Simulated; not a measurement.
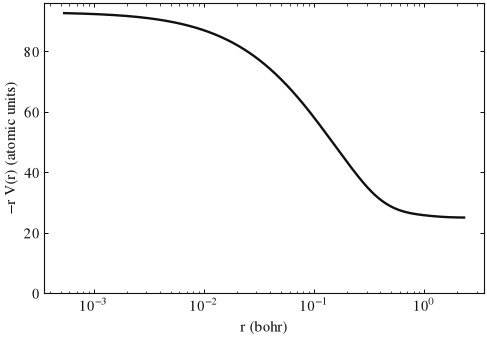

System: Np²⁵⁺ (Z = 93, 68 electrons), configuration [Xe] 4f14. Theory: scalar-relativistic Kohn-Sham, LDA (Slater exchange, VWN5 correlation), spin-polarised, spherical densities, finite nucleus (computed with the in-house radial solver).

The plot shows the screened charge −r V(r) of the Kohn-Sham potential.

### Describe it and give its main numbers.

Close to the nucleus it reaches 92.7, near the nuclear charge 93; inside the finite nucleus, left of the plot, it would fall to zero. It falls through 59, midway between the nuclear and the ionic charge, at r = 0.096 bohr, and stands at 25.02 at the end of the plot (r = 2.3 bohr); the net charge is +25. The exact potential would level off one unit above the net charge.

Timing: the run behind this took 23 s on one thread (processor not recorded).
